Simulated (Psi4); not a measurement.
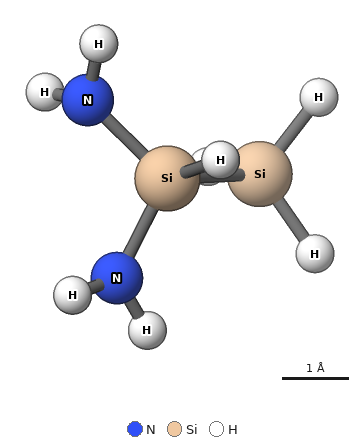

The structure (ball-and-stick view, seen at a tilt). Bond lengths as drawn: H–N 1.01 Å, H–Si 1.49 to 1.50 Å, N–Si 1.71 to 1.72 Å and Si–Si 2.35 Å.

**Single-point calculation, with input and output: Si2N2H8**

- system: Si2N2H8
- method: B3LYP/6-31G*, RKS (Psi4 1.11)

The geometry comes from this level: PBE0-D4/def2-TZVP.

## Input file (input.dat)
```
memory 1.6 GB

molecule mol {
  N     -1.122800     1.487600    -0.413400
  Si     0.286800     0.547200    -0.137500
  N      0.683700     0.675300     1.525600
  Si     0.086800    -1.760100    -0.551800
  H     -1.265300     1.929800    -1.306100
  H     -1.994800     1.264100     0.038100
  H      1.269200     1.121900    -1.108400
  H      1.228300    -0.034600     1.986200
  H      0.804500     1.579000     1.955400
  H     -0.020900    -2.020700    -2.014900
  H     -1.135100    -2.312400     0.100200
  H      1.256600    -2.532300    -0.039300
  symmetry c1
}

set basis 6-31G*
set scf_type df

energy('b3lyp')
```

Run on 1 thread of Intel Xeon (Sapphire Rapids), 16 GiB of memory available, shared host.

Run as:
```bash
psi4 -i input.dat -o output.dat -n 1
```

## Output
```
Psi4 1.11 release

   => Loading Basis Set <=

    Name: 6-31G*
    Role: ORBITAL
    Keyword: BASIS

         ---------------------------------------------------------
                                   SCF
                              RKS Reference
                        1 Threads,   1525 MiB Core
         ---------------------------------------------------------

  ==> Geometry <==

    Molecular point group: c1
    Full point group: C1

    Geometry (in Angstrom), charge = 0, multiplicity = 1:

       Center              X                  Y                   Z               Mass
    ------------   -----------------  -----------------  -----------------  -----------------
         N           -1.171125573941     1.538229205048    -0.368822701971    14.003074004430
         SI           0.238474426059     0.597829205048    -0.092922701971    27.976926534650
         N            0.635374426059     0.725929205048     1.570177298029    14.003074004430
         SI           0.038474426059    -1.709470794952    -0.507222701971    27.976926534650
         H           -1.313625573941     1.980429205048    -1.261522701971     1.007825032230
         H           -2.043125573941     1.314729205048     0.082677298029     1.007825032230
         H            1.220874426059     1.172529205048    -1.063822701971     1.007825032230
         H            1.179974426059     0.016029205048     2.030777298029     1.007825032230
         H            0.756174426059     1.629629205048     1.999977298029     1.007825032230
         H           -0.069225573941    -1.970070794952    -1.970322701971     1.007825032230
         H           -1.183425573941    -2.261770794952     0.144777298029     1.007825032230
         H            1.208274426059    -2.481670794952     0.005277298029     1.007825032230

  Running in c1 symmetry.

  Rotational constants: A =      0.19630  B =      0.09169  C =      0.07025 [cm^-1]
  Rotational constants: A =   5884.91464  B =   2748.83416  C =   2106.05598 [MHz]
  Nuclear repulsion =  225.986670808339227

  Charge       = 0
  Multiplicity = 1
  Electrons    = 50
  Nalpha       = 25
  Nbeta        = 25

  ==> Algorithm <==

  SCF Algorithm Type is DF.
  DIIS enabled.
  MOM disabled.
  Fractional occupation disabled.
  Guess Type is SAD.
  Energy threshold   = 1.00e-06
  Density threshold  = 1.00e-06
  Integral threshold = 1.00e-12

  ==> Primary Basis <==

  Basis Set: 6-31G*
    Blend: 6-31G*
    Number of shells: 44
    Number of basis functions: 84
    Number of Cartesian functions: 84
    Spherical Harmonics?: false
    Max angular momentum: 2

  ==> DFT Potential <==

   => LibXC <=

    Version 7.1.2

   => Composite Functional: B3LYP <=

    B3LYP Hyb-GGA Exchange-Correlation Functional

    Deriv               =              1
    GGA                 =           TRUE
    Meta                =          FALSE

    Exchange Hybrid     =           TRUE
    MP2 Hybrid          =          FALSE

   => Exchange Functionals <=

    0.0800   Slater exchange
    0.7200         Becke 88

   => Exact (HF) Exchange <=

    0.2000               HF

   => Correlation Functionals <=

    0.1900   Vosko, Wilk & Nusair (VWN5_RPA)
    0.8100   Lee, Yang & Parr

   => LibXC Density Thresholds  <==

    XC_HYB_GGA_XC_B3LYP:  1.00E-15

   => Molecular Quadrature <=

    Radial Scheme          =       TREUTLER
    Pruning Scheme         =           NONE
    Nuclear Scheme         =       TREUTLER

    Blocking Scheme        =         OCTREE
    BS radius alpha        =              1
    Pruning alpha          =              1
    Radial Points          =             75
    Spherical Points       =            302
    Total Points           =         258057
    Total Blocks           =           1957
    Max Points             =            256
    Max Functions          =             83
    Weights Tolerance      =       1.00E-15

   => Loading Basis Set <=

    Name: (6-31G* AUX)
    Role: JKFIT
    Keyword: DF_BASIS_SCF

  ==> Integral Setup <==

  DFHelper Memory: AOs need 0.037 GiB; user supplied 0.629 GiB.
  SCF_SUBTYPE=INCORE selected. In-core MEM_DF algorithm will be used.
  Using in-core AOs.

  ==> MemDFJK: Density-Fitted J/K Matrices <==

    J tasked:                   Yes
    K tasked:                   Yes
    wK tasked:                   No
    Memory [MiB]:               644
    Algorithm:                 Core
    Schwarz Cutoff:           1E-12
    Mask sparsity (%):       1.0771
    Fitting Condition:        1E-10

   => Auxiliary Basis Set <=

  Basis Set: (6-31G* AUX)
    Blend: CC-PVDZ-JKFIT
    Number of shells: 192
    Number of basis functions: 622
    Number of Cartesian functions: 622
    Spherical Harmonics?: false
    Max angular momentum: 3

  Cached 100.0% of DFT collocation blocks in 0.488 [GiB].

  Minimum eigenvalue in the overlap matrix is 5.1565326390E-03.
  Reciprocal condition number of the overlap matrix is 8.0453014308E-04.
    Using symmetric orthogonalization.

  ==> Pre-Iterations <==

  SCF Guess: Superposition of Atomic Densities via on-the-fly atomic UHF (no occupation information).

   -------------------------
    Irrep   Nso     Nmo
   -------------------------
     A         84      84
   -------------------------
    Total      84      84
   -------------------------

  ==> Iterations <==

                           Total Energy        Delta E     RMS |[F,P]|

   @DF-RKS iter SAD:  -692.71800064757485   -6.92718e+02   0.00000e+00
   @DF-RKS iter   1:  -692.87806192305538   -1.60061e-01   1.22153e-02 DIIS/ADIIS
   @DF-RKS iter   2:  -692.23177235709011    6.46290e-01   1.76882e-02 DIIS/ADIIS
   @DF-RKS iter   3:  -693.33581393758641   -1.10404e+00   1.24735e-03 DIIS/ADIIS
   @DF-RKS iter   4:  -693.34273153966956   -6.91760e-03   5.53025e-04 DIIS/ADIIS
   @DF-RKS iter   5:  -693.34395580056707   -1.22426e-03   2.12304e-04 DIIS/ADIIS
   @DF-RKS iter   6:  -693.34409428910146   -1.38489e-04   4.64785e-05 DIIS
   @DF-RKS iter   7:  -693.34410218094945   -7.89185e-06   7.83301e-06 DIIS
   @DF-RKS iter   8:  -693.34410245829201   -2.77343e-07   1.75446e-06 DIIS
   @DF-RKS iter   9:  -693.34410247189260   -1.36006e-08   2.77988e-07 DIIS
  Energy and wave function converged.

  ==> Post-Iterations <==

   Electrons on quadrature grid:
      Ntotal   =   49.9999789854 ; deviation = -2.101e-05

    Orbital Energies [Eh]
    ---------------------

    Doubly Occupied:

       1A    -66.136902     2A    -66.101599     3A    -14.308387
       4A    -14.307364     5A     -5.281578     6A     -5.257429
       7A     -3.640739     8A     -3.640369     9A     -3.639942
      10A     -3.615754    11A     -3.615673    12A     -3.614668
      13A     -0.851860    14A     -0.831106    15A     -0.549255
      16A     -0.505845    17A     -0.490333    18A     -0.482909
      19A     -0.406612    20A     -0.368518    21A     -0.339316
      22A     -0.334892    23A     -0.302749    24A     -0.254122
      25A     -0.234515

    Virtual:

      26A      0.021831    27A      0.030324    28A      0.059393
      29A      0.088547    30A      0.105707    31A      0.121944
      32A      0.133059    33A      0.139530    34A      0.148088
      35A      0.170884    36A      0.186357    37A      0.210189
      38A      0.249849    39A      0.252641    40A      0.280967
      41A      0.302201    42A      0.367320    43A      0.379981
      44A      0.420567    45A      0.503418    46A      0.564238
      47A      0.619226    48A      0.666522    49A      0.669258
      50A      0.677658    51A      0.699365    52A      0.712278
      53A      0.718260    54A      0.782885    55A      0.841877
      56A      0.858666    57A      0.905252    58A      0.911799
      59A      0.925030    60A      0.928229    61A      0.960611
      62A      1.031807    63A      1.058393    64A      1.069350
      65A      1.116331    66A      1.150412    67A      1.155263
      68A      1.177117    69A      1.189690    70A      1.271541
      71A      1.699397    72A      1.733569    73A      1.822539
      74A      1.877317    75A      2.147520    76A      2.190023
      77A      2.307466    78A      2.404468    79A      2.439966
      80A      2.448899    81A      2.887450    82A      3.009830
      83A      3.716281    84A      3.746189

    Final Occupation by Irrep:
              A
    DOCC [    25 ]
    NA   [    25 ]
    NB   [    25 ]

  @DF-RKS Final Energy:  -693.34410247189260

   => Energetics <=

    Nuclear Repulsion Energy =            225.9866708083392268
    One-Electron Energy =               -1406.5860647418251119
    Two-Electron Energy =                 534.6581343135882207
    DFT Exchange-Correlation Energy =     -47.4028428519950324
    Empirical Dispersion Energy =           0.0000000000000000
    VV10 Nonlocal Energy =                  0.0000000000000000
    Total Energy =                       -693.3441024718925974

Computation Completed

Properties will be evaluated at   0.000000,   0.000000,   0.000000 [a0]

Properties computed using the SCF density matrix

 Multipole Moments:

 ------------------------------------------------------------------------------------
     Multipole            Electronic (a.u.)      Nuclear  (a.u.)        Total (a.u.)
 ------------------------------------------------------------------------------------

 L = 1.  Multiply by 2.5417464519 to convert [e a0] to [Debye]
 Dipole X            :          0.0814153           -0.2212467           -0.1398314
 Dipole Y            :          1.0373632           -0.5934491            0.4439141
 Dipole Z            :          0.2725315           -0.0467426            0.2257890
 Magnitude           :                                                    0.5172941

 ------------------------------------------------------------------------------------

	total time  =          6 seconds =       0.10 minutes

    Psi4 run time: 0:00:06.46
```

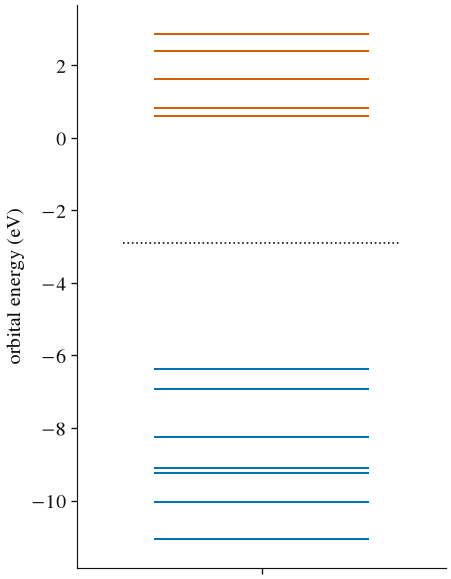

Orbital energies near the frontier; the dotted line parts filled from empty levels, and levels within 0.02 eV of each other stand side by side. Highest filled −6.38 eV, lowest empty 0.59 eV, 6.97 eV apart.

## Results in brief

- outcome: converged
- total energy: −693.344102 hartree
- basis functions: 84
- HOMO: −6.38 eV
- LUMO: 0.59 eV
- dipole moment: 1.31 D
- wall time: 7.8 s
- peak memory: 0.76 GiB
